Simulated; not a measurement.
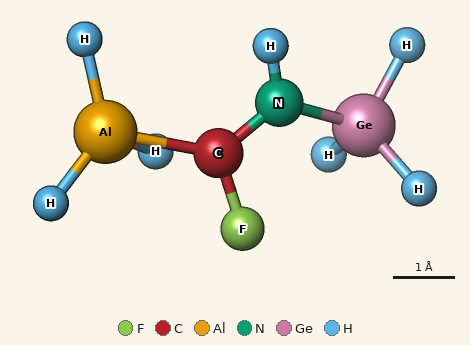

Figure 1. The starting structure (ball-and-stick view, seen at a tilt). Sticks mark near contacts.

# Run report: CH7AlFGeN, molecular dynamics (part 1 of 3)

The run: molecular dynamics of CH7AlFGeN. Method and program: RHF/def2-SVP.

It belongs to a series of runs on one base structure; here: dynamics from the highest image of the converged band.

### The program's output
```
Engine: dft, x86_64-unknown-linux-gnu
Functional definition: HF
  exchange = exact_x
  correlation = 0
1368 factors; integrals over basis functions are off by at most 4.1e-4 eV
mean field evaluation 1: about -68367.3582 eV, gradient 3.0e1 eV
mean field evaluation 2: about -68367.4695 eV, gradient 3.0e1 eV
mean field evaluation 4: about -68369.9914 eV, gradient 3.8e0 eV
mean field evaluation 8: about -68370.0448 eV, gradient 2.2e-1 eV
mean field -68370.04509830 eV, -2512.5528144814 hartree, gradient 2.8e-5 eV, S^2 0.000000; 0 other end points of the search recorded, 0 dependent functions left out
the calculation of the forces begins
reference -68370.04509830 eV, -2512.5528144814 hartree; 37, 37 occupied and 90, 90 virtual orbitals, 1368 factors
md step     0: t =     0.00 fs  T =   300.0 K  F+E_penalty+E_count = -68370.04509830 eV  E_kin = 0.387780 eV  conserved = -68369.65731830 eV  (36 SCF iters)
these checks for a lower state are left out or cut short: starts, cluster_reference, orbital_swaps, neighbouring_geometries, increment
1368 factors; integrals over basis functions are off by at most 4.1e-4 eV
mean field evaluation 16: about -68370.0397 eV, gradient 4.4e-4 eV
mean field -68370.03965335 eV, -2512.5526143831 hartree, gradient 4.5e-5 eV, S^2 0.000000; 0 other end points of the search recorded, 0 dependent functions left out
the calculation of the forces begins
reference -68370.03965335 eV, -2512.5526143831 hartree; 37, 37 occupied and 90, 90 virtual orbitals, 1368 factors
md step     1: t =     0.50 fs  T =   295.8 K  F+E_penalty+E_count = -68370.03965335 eV  E_kin = 0.382410 eV  conserved = -68369.65724367 eV  (34 SCF iters)
[... from here on the SCF iterations and repeated set-up lines of each step are left out, up to the last step ...]
md step     2: t =     1.00 fs  T =   284.9 K  F+E_penalty+E_count = -68370.02527679 eV  E_kin = 0.368234 eV  conserved = -68369.65704259 eV  (35 SCF iters)
md step     3: t =     1.50 fs  T =   269.5 K  F+E_penalty+E_count = -68370.00509909 eV  E_kin = 0.348307 eV  conserved = -68369.65679213 eV  (35 SCF iters)
md step     4: t =     2.00 fs  T =   252.5 K  F+E_penalty+E_count = -68369.98302066 eV  E_kin = 0.326432 eV  conserved = -68369.65658827 eV  (28 SCF iters)
md step     5: t =     2.50 fs  T =   236.5 K  F+E_penalty+E_count = -68369.96224152 eV  E_kin = 0.305750 eV  conserved = -68369.65649139 eV  (28 SCF iters)
md step     6: t =     3.00 fs  T =   222.7 K  F+E_penalty+E_count = -68369.94434068 eV  E_kin = 0.287849 eV  conserved = -68369.65649123 eV  (28 SCF iters)
md step     7: t =     3.50 fs  T =   211.1 K  F+E_penalty+E_count = -68369.92941082 eV  E_kin = 0.272886 eV  conserved = -68369.65652517 eV  (28 SCF iters)
md step     8: t =     4.00 fs  T =   201.5 K  F+E_penalty+E_count = -68369.91698563 eV  E_kin = 0.260455 eV  conserved = -68369.65653086 eV  (28 SCF iters)
md step     9: t =     4.50 fs  T =   193.8 K  F+E_penalty+E_count = -68369.90699541 eV  E_kin = 0.250510 eV  conserved = -68369.65648542 eV  (28 SCF iters)
md step    10: t =     5.00 fs  T =   188.6 K  F+E_penalty+E_count = -68369.90013940 eV  E_kin = 0.243729 eV  conserved = -68369.65641076 eV  (28 SCF iters)
md step    11: t =     5.50 fs  T =   186.6 K  F+E_penalty+E_count = -68369.89757615 eV  E_kin = 0.241224 eV  conserved = -68369.65635182 eV  (28 SCF iters)
md step    12: t =     6.00 fs  T =   188.7 K  F+E_penalty+E_count = -68369.90023932 eV  E_kin = 0.243888 eV  conserved = -68369.65635118 eV  (28 SCF iters)
md step    13: t =     6.50 fs  T =   194.8 K  F+E_penalty+E_count = -68369.90817372 eV  E_kin = 0.251742 eV  conserved = -68369.65643196 eV  (27 SCF iters)
md step    14: t =     7.00 fs  T =   203.9 K  F+E_penalty+E_count = -68369.92017288 eV  E_kin = 0.263583 eV  conserved = -68369.65658994 eV  (28 SCF iters)
md step    15: t =     7.50 fs  T =   214.3 K  F+E_penalty+E_count = -68369.93385135 eV  E_kin = 0.277058 eV  conserved = -68369.65679355 eV  (35 SCF iters)
md step    16: t =     8.00 fs  T =   223.7 K  F+E_penalty+E_count = -68369.94616455 eV  E_kin = 0.289176 eV  conserved = -68369.65698823 eV  (35 SCF iters)
md step    17: t =     8.50 fs  T =   229.9 K  F+E_penalty+E_count = -68369.95428623 eV  E_kin = 0.297177 eV  conserved = -68369.65710890 eV  (36 SCF iters)
md step    18: t =     9.00 fs  T =   231.7 K  F+E_penalty+E_count = -68369.95661660 eV  E_kin = 0.299510 eV  conserved = -68369.65710639 eV  (36 SCF iters)
md step    19: t =     9.50 fs  T =   229.4 K  F+E_penalty+E_count = -68369.95352872 eV  E_kin = 0.296555 eV  conserved = -68369.65697385 eV  (36 SCF iters)
md step    20: t =    10.00 fs  T =   224.9 K  F+E_penalty+E_count = -68369.94743281 eV  E_kin = 0.290673 eV  conserved = -68369.65676013 eV  (36 SCF iters)
md step    21: t =    10.50 fs  T =   220.8 K  F+E_penalty+E_count = -68369.94198021 eV  E_kin = 0.285430 eV  conserved = -68369.65655063 eV  (36 SCF iters)
md step    22: t =    11.00 fs  T =   220.0 K  F+E_penalty+E_count = -68369.94073839 eV  E_kin = 0.284322 eV  conserved = -68369.65641630 eV  (38 SCF iters)
md step    23: t =    11.50 fs  T =   224.1 K  F+E_penalty+E_count = -68369.94608460 eV  E_kin = 0.289710 eV  conserved = -68369.65637458 eV  (36 SCF iters)
md step    24: t =    12.00 fs  T =   234.0 K  F+E_penalty+E_count = -68369.95889648 eV  E_kin = 0.302500 eV  conserved = -68369.65639685 eV  (28 SCF iters)
md step    25: t =    12.50 fs  T =   249.5 K  F+E_penalty+E_count = -68369.97895338 eV  E_kin = 0.322504 eV  conserved = -68369.65644914 eV  (27 SCF iters)
md step    26: t =    13.00 fs  T =   270.0 K  F+E_penalty+E_count = -68370.00546047 eV  E_kin = 0.348938 eV  conserved = -68369.65652213 eV  (36 SCF iters)
md step    27: t =    13.50 fs  T =   294.5 K  F+E_penalty+E_count = -68370.03723621 eV  E_kin = 0.380610 eV  conserved = -68369.65662632 eV  (35 SCF iters)
md step    28: t =    14.00 fs  T =   321.7 K  F+E_penalty+E_count = -68370.07260015 eV  E_kin = 0.415832 eV  conserved = -68369.65676768 eV  (35 SCF iters)
md step    29: t =    14.50 fs  T =   350.0 K  F+E_penalty+E_count = -68370.10929203 eV  E_kin = 0.452358 eV  conserved = -68369.65693406 eV  (36 SCF iters)
md step    30: t =    15.00 fs  T =   377.2 K  F+E_penalty+E_count = -68370.14463765 eV  E_kin = 0.487537 eV  conserved = -68369.65710027 eV  (35 SCF iters)
md step    31: t =    15.50 fs  T =   401.3 K  F+E_penalty+E_count = -68370.17592137 eV  E_kin = 0.518683 eV  conserved = -68369.65723860 eV  (36 SCF iters)
md step    32: t =    16.00 fs  T =   420.5 K  F+E_penalty+E_count = -68370.20081929 eV  E_kin = 0.543494 eV  conserved = -68369.65732508 eV  (35 SCF iters)
md step    33: t =    16.50 fs  T =   433.6 K  F+E_penalty+E_count = -68370.21781062 eV  E_kin = 0.560475 eV  conserved = -68369.65733612 eV  (35 SCF iters)
md step    34: t =    17.00 fs  T =   440.5 K  F+E_penalty+E_count = -68370.22658438 eV  E_kin = 0.569336 eV  conserved = -68369.65724867 eV  (35 SCF iters)
md step    35: t =    17.50 fs  T =   442.0 K  F+E_penalty+E_count = -68370.22842086 eV  E_kin = 0.571370 eV  conserved = -68369.65705063 eV  (35 SCF iters)
md step    36: t =    18.00 fs  T =   440.7 K  F+E_penalty+E_count = -68370.22637208 eV  E_kin = 0.569611 eV  conserved = -68369.65676072 eV  (35 SCF iters)
md step    37: t =    18.50 fs  T =   439.8 K  F+E_penalty+E_count = -68370.22493288 eV  E_kin = 0.568489 eV  conserved = -68369.65644412 eV  (36 SCF iters)
md step    38: t =    19.00 fs  T =   443.1 K  F+E_penalty+E_count = -68370.22900185 eV  E_kin = 0.572802 eV  conserved = -68369.65619936 eV  (36 SCF iters)
md step    39: t =    19.50 fs  T =   453.5 K  F+E_penalty+E_count = -68370.24236694 eV  E_kin = 0.586256 eV  conserved = -68369.65611097 eV  (35 SCF iters)
md step    40: t =    20.00 fs  T =   472.1 K  F+E_penalty+E_count = -68370.26642733 eV  E_kin = 0.610227 eV  conserved = -68369.65620057 eV  (35 SCF iters)
md step    41: t =    20.50 fs  T =   497.8 K  F+E_penalty+E_count = -68370.29986635 eV  E_kin = 0.643446 eV  conserved = -68369.65641993 eV  (35 SCF iters)
md step    42: t =    21.00 fs  T =   528.1 K  F+E_penalty+E_count = -68370.33937739 eV  E_kin = 0.682685 eV  conserved = -68369.65669241 eV  (36 SCF iters)
md step    43: t =    21.50 fs  T =   560.0 K  F+E_penalty+E_count = -68370.38083922 eV  E_kin = 0.723875 eV  conserved = -68369.65696426 eV  (35 SCF iters)
md step    44: t =    22.00 fs  T =   590.3 K  F+E_penalty+E_count = -68370.42018462 eV  E_kin = 0.762961 eV  conserved = -68369.65722312 eV  (37 SCF iters)
md step    45: t =    22.50 fs  T =   616.0 K  F+E_penalty+E_count = -68370.45366590 eV  E_kin = 0.796189 eV  conserved = -68369.65747699 eV  (35 SCF iters)
md step    46: t =    23.00 fs  T =   634.5 K  F+E_penalty+E_count = -68370.47780927 eV  E_kin = 0.820095 eV  conserved = -68369.65771418 eV  (36 SCF iters)
md step    47: t =    23.50 fs  T =   643.5 K  F+E_penalty+E_count = -68370.48963795 eV  E_kin = 0.831766 eV  conserved = -68369.65787169 eV  (36 SCF iters)
md step    48: t =    24.00 fs  T =   641.9 K  F+E_penalty+E_count = -68370.48760238 eV  E_kin = 0.829760 eV  conserved = -68369.65784194 eV  (36 SCF iters)
md step    49: t =    24.50 fs  T =   630.9 K  F+E_penalty+E_count = -68370.47309069 eV  E_kin = 0.815556 eV  conserved = -68369.65753419 eV  (36 SCF iters)
md step    50: t =    25.00 fs  T =   614.7 K  F+E_penalty+E_count = -68370.45158073 eV  E_kin = 0.794601 eV  conserved = -68369.65697946 eV  (36 SCF iters)
md step    51: t =    25.50 fs  T =   600.0 K  F+E_penalty+E_count = -68370.43195461 eV  E_kin = 0.775563 eV  conserved = -68369.65639183 eV  (35 SCF iters)
md step    52: t =    26.00 fs  T =   593.5 K  F+E_penalty+E_count = -68370.42321306 eV  E_kin = 0.767134 eV  conserved = -68369.65607917 eV  (36 SCF iters)
md step    53: t =    26.50 fs  T =   598.6 K  F+E_penalty+E_count = -68370.42999710 eV  E_kin = 0.773780 eV  conserved = -68369.65621740 eV  (36 SCF iters)
md step    54: t =    27.00 fs  T =   613.8 K  F+E_penalty+E_count = -68370.45008815 eV  E_kin = 0.793380 eV  conserved = -68369.65670772 eV  (35 SCF iters)
md step    55: t =    27.50 fs  T =   633.3 K  F+E_penalty+E_count = -68370.47585921 eV  E_kin = 0.818584 eV  conserved = -68369.65727474 eV  (36 SCF iters)
md step    56: t =    28.00 fs  T =   650.4 K  F+E_penalty+E_count = -68370.49832809 eV  E_kin = 0.840645 eV  conserved = -68369.65768339 eV  (36 SCF iters)
md step    57: t =    28.50 fs  T =   659.9 K  F+E_penalty+E_count = -68370.51077971 eV  E_kin = 0.852935 eV  conserved = -68369.65784515 eV  (36 SCF iters)
md step    58: t =    29.00 fs  T =   659.6 K  F+E_penalty+E_count = -68370.51032280 eV  E_kin = 0.852544 eV  conserved = -68369.65777860 eV  (35 SCF iters)
md step    59: t =    29.50 fs  T =   650.0 K  F+E_penalty+E_count = -68370.49779039 eV  E_kin = 0.840253 eV  conserved = -68369.65753753 eV  (35 SCF iters)
md step    60: t =    30.00 fs  T =   634.2 K  F+E_penalty+E_count = -68370.47696191 eV  E_kin = 0.819778 eV  conserved = -68369.65718420 eV  (36 SCF iters)
md step    61: t =    30.50 fs  T =   616.4 K  F+E_penalty+E_count = -68370.45355470 eV  E_kin = 0.796765 eV  conserved = -68369.65678995 eV  (35 SCF iters)
md step    62: t =    31.00 fs  T =   601.6 K  F+E_penalty+E_count = -68370.43402138 eV  E_kin = 0.777585 eV  conserved = -68369.65643645 eV  (36 SCF iters)
md step    63: t =    31.50 fs  T =   594.1 K  F+E_penalty+E_count = -68370.42419082 eV  E_kin = 0.767987 eV  conserved = -68369.65620382 eV  (35 SCF iters)
md step    64: t =    32.00 fs  T =   597.1 K  F+E_penalty+E_count = -68370.42794088 eV  E_kin = 0.771784 eV  conserved = -68369.65615730 eV  (36 SCF iters)
md step    65: t =    32.50 fs  T =   611.0 K  F+E_penalty+E_count = -68370.44612993 eV  E_kin = 0.789794 eV  conserved = -68369.65633592 eV  (37 SCF iters)
md step    66: t =    33.00 fs  T =   633.8 K  F+E_penalty+E_count = -68370.47599052 eV  E_kin = 0.819251 eV  conserved = -68369.65673943 eV  (36 SCF iters)
md step    67: t =    33.50 fs  T =   660.6 K  F+E_penalty+E_count = -68370.51119958 eV  E_kin = 0.853889 eV  conserved = -68369.65731055 eV  (36 SCF iters)
md step    68: t =    34.00 fs  T =   684.6 K  F+E_penalty+E_count = -68370.54289350 eV  E_kin = 0.884978 eV  conserved = -68369.65791515 eV  (36 SCF iters)
md step    69: t =    34.50 fs  T =   699.0 K  F+E_penalty+E_count = -68370.56188789 eV  E_kin = 0.903548 eV  conserved = -68369.65833955 eV  (36 SCF iters)
md step    70: t =    35.00 fs  T =   699.1 K  F+E_penalty+E_count = -68370.56203933 eV  E_kin = 0.903695 eV  conserved = -68369.65834395 eV  (36 SCF iters)
md step    71: t =    35.50 fs  T =   685.4 K  F+E_penalty+E_count = -68370.54381182 eV  E_kin = 0.886006 eV  conserved = -68369.65780559 eV  (35 SCF iters)
md step    72: t =    36.00 fs  T =   664.5 K  F+E_penalty+E_count = -68370.51588153 eV  E_kin = 0.858989 eV  conserved = -68369.65689277 eV  (36 SCF iters)
md step    73: t =    36.50 fs  T =   646.9 K  F+E_penalty+E_count = -68370.49232909 eV  E_kin = 0.836239 eV  conserved = -68369.65608986 eV  (35 SCF iters)
md step    74: t =    37.00 fs  T =   641.7 K  F+E_penalty+E_count = -68370.48532860 eV  E_kin = 0.829417 eV  conserved = -68369.65591161 eV  (36 SCF iters)
md step    75: t =    37.50 fs  T =   650.7 K  F+E_penalty+E_count = -68370.49761398 eV  E_kin = 0.841134 eV  conserved = -68369.65648006 eV  (35 SCF iters)
md step    76: t =    38.00 fs  T =   667.9 K  F+E_penalty+E_count = -68370.52068850 eV  E_kin = 0.863274 eV  conserved = -68369.65741464 eV  (35 SCF iters)
md step    77: t =    38.50 fs  T =   682.5 K  F+E_penalty+E_count = -68370.54032689 eV  E_kin = 0.882163 eV  conserved = -68369.65816374 eV  (35 SCF iters)
md step    78: t =    39.00 fs  T =   685.7 K  F+E_penalty+E_count = -68370.54475512 eV  E_kin = 0.886356 eV  conserved = -68369.65839916 eV  (36 SCF iters)
md step    79: t =    39.50 fs  T =   674.4 K  F+E_penalty+E_count = -68370.52979662 eV  E_kin = 0.871667 eV  conserved = -68369.65812923 eV  (35 SCF iters)
md step    80: t =    40.00 fs  T =   651.0 K  F+E_penalty+E_count = -68370.49908636 eV  E_kin = 0.841524 eV  conserved = -68369.65756281 eV  (36 SCF iters)
md step    81: t =    40.50 fs  T =   622.1 K  F+E_penalty+E_count = -68370.46107909 eV  E_kin = 0.804137 eV  conserved = -68369.65694161 eV  (35 SCF iters)
md step    82: t =    41.00 fs  T =   594.8 K  F+E_penalty+E_count = -68370.42534707 eV  E_kin = 0.768902 eV  conserved = -68369.65644480 eV  (36 SCF iters)
md step    83: t =    41.50 fs  T =   575.2 K  F+E_penalty+E_count = -68370.39970064 eV  E_kin = 0.743533 eV  conserved = -68369.65616750 eV  (36 SCF iters)
md step    84: t =    42.00 fs  T =   566.6 K  F+E_penalty+E_count = -68370.38857081 eV  E_kin = 0.732435 eV  conserved = -68369.65613577 eV  (36 SCF iters)
md step    85: t =    42.50 fs  T =   569.5 K  F+E_penalty+E_count = -68370.39250701 eV  E_kin = 0.736180 eV  conserved = -68369.65632737 eV  (36 SCF iters)
md step    86: t =    43.00 fs  T =   581.6 K  F+E_penalty+E_count = -68370.40848965 eV  E_kin = 0.751800 eV  conserved = -68369.65668958 eV  (37 SCF iters)
md step    87: t =    43.50 fs  T =   598.5 K  F+E_penalty+E_count = -68370.43078425 eV  E_kin = 0.773634 eV  conserved = -68369.65715051 eV  (36 SCF iters)
md step    88: t =    44.00 fs  T =   614.7 K  F+E_penalty+E_count = -68370.45214449 eV  E_kin = 0.794520 eV  conserved = -68369.65762456 eV  (35 SCF iters)
md step    89: t =    44.50 fs  T =   624.5 K  F+E_penalty+E_count = -68370.46525308 eV  E_kin = 0.807241 eV  conserved = -68369.65801191 eV  (36 SCF iters)
md step    90: t =    45.00 fs  T =   623.7 K  F+E_penalty+E_count = -68370.46437074 eV  E_kin = 0.806175 eV  conserved = -68369.65819548 eV  (36 SCF iters)
md step    91: t =    45.50 fs  T =   610.5 K  F+E_penalty+E_count = -68370.44717293 eV  E_kin = 0.789115 eV  conserved = -68369.65805789 eV  (36 SCF iters)
md step    92: t =    46.00 fs  T =   587.1 K  F+E_penalty+E_count = -68370.41644405 eV  E_kin = 0.758895 eV  conserved = -68369.65754904 eV  (36 SCF iters)
md step    93: t =    46.50 fs  T =   559.9 K  F+E_penalty+E_count = -68370.38055562 eV  E_kin = 0.723750 eV  conserved = -68369.65680519 eV  (36 SCF iters)
md step    94: t =    47.00 fs  T =   537.6 K  F+E_penalty+E_count = -68370.35112825 eV  E_kin = 0.694946 eV  conserved = -68369.65618237 eV  (35 SCF iters)
md step    95: t =    47.50 fs  T =   527.3 K  F+E_penalty+E_count = -68370.33762337 eV  E_kin = 0.681564 eV  conserved = -68369.65605936 eV  (36 SCF iters)
md step    96: t =    48.00 fs  T =   530.2 K  F+E_penalty+E_count = -68370.34183816 eV  E_kin = 0.685325 eV  conserved = -68369.65651351 eV  (36 SCF iters)
md step    97: t =    48.50 fs  T =   541.2 K  F+E_penalty+E_count = -68370.35682696 eV  E_kin = 0.699594 eV  conserved = -68369.65723322 eV  (36 SCF iters)
md step    98: t =    49.00 fs  T =   552.1 K  F+E_penalty+E_count = -68370.37143245 eV  E_kin = 0.713644 eV  conserved = -68369.65778838 eV  (36 SCF iters)
md step    99: t =    49.50 fs  T =   556.0 K  F+E_penalty+E_count = -68370.37666100 eV  E_kin = 0.718714 eV  conserved = -68369.65794734 eV  (35 SCF iters)
md step   100: t =    50.00 fs  T =   550.5 K  F+E_penalty+E_count = -68370.36934659 eV  E_kin = 0.711597 eV  conserved = -68369.65774933 eV  (35 SCF iters)
md step   101: t =    50.50 fs  T =   537.3 K  F+E_penalty+E_count = -68370.35184805 eV  E_kin = 0.694474 eV  conserved = -68369.65737385 eV  (35 SCF iters)
md step   102: t =    51.00 fs  T =   520.3 K  F+E_penalty+E_count = -68370.32949754 eV  E_kin = 0.672503 eV  conserved = -68369.65699442 eV  (36 SCF iters)
md step   103: t =    51.50 fs  T =   503.8 K  F+E_penalty+E_count = -68370.30795891 eV  E_kin = 0.651250 eV  conserved = -68369.65670930 eV  (36 SCF iters)
md step   104: t =    52.00 fs  T =   491.3 K  F+E_penalty+E_count = -68370.29162421 eV  E_kin = 0.635082 eV  conserved = -68369.65654262 eV  (36 SCF iters)
md step   105: t =    52.50 fs  T =   484.8 K  F+E_penalty+E_count = -68370.28312745 eV  E_kin = 0.626651 eV  conserved = -68369.65647639 eV  (36 SCF iters)
md step   106: t =    53.00 fs  T =   485.1 K  F+E_penalty+E_count = -68370.28351915 eV  E_kin = 0.627028 eV  conserved = -68369.65649093 eV  (35 SCF iters)
md step   107: t =    53.50 fs  T =   492.0 K  F+E_penalty+E_count = -68370.29251382 eV  E_kin = 0.635921 eV  conserved = -68369.65659265 eV  (36 SCF iters)
md step   108: t =    54.00 fs  T =   504.1 K  F+E_penalty+E_count = -68370.30840263 eV  E_kin = 0.651590 eV  conserved = -68369.65681285 eV  (36 SCF iters)
md step   109: t =    54.50 fs  T =   518.7 K  F+E_penalty+E_count = -68370.32766522 eV  E_kin = 0.670498 eV  conserved = -68369.65716749 eV  (36 SCF iters)
md step   110: t =    55.00 fs  T =   531.7 K  F+E_penalty+E_count = -68370.34487797 eV  E_kin = 0.687282 eV  conserved = -68369.65759607 eV  (36 SCF iters)
md step   111: t =    55.50 fs  T =   538.3 K  F+E_penalty+E_count = -68370.35378491 eV  E_kin = 0.695854 eV  conserved = -68369.65793058 eV  (36 SCF iters)
md step   112: t =    56.00 fs  T =   535.3 K  F+E_penalty+E_count = -68370.34990130 eV  E_kin = 0.691951 eV  conserved = -68369.65794988 eV  (36 SCF iters)
md step   113: t =    56.50 fs  T =   523.1 K  F+E_penalty+E_count = -68370.33372672 eV  E_kin = 0.676191 eV  conserved = -68369.65753532 eV  (35 SCF iters)
md step   114: t =    57.00 fs  T =   507.1 K  F+E_penalty+E_count = -68370.31227288 eV  E_kin = 0.655442 eV  conserved = -68369.65683092 eV  (35 SCF iters)
```

The run behind this (12 atoms in its input) took 5.2 min of wall time on 2 threads of Intel Xeon 6975P-C (Granite Rapids), with a peak memory of 0.35 GiB. Command: `dft run input.yaml --threads 2 --pin off --max-ram 3072MiB --backend cpu --events-out ev --progress --plain --runs-dir out`. The host was shared, so the time is rough. The program was a development build.
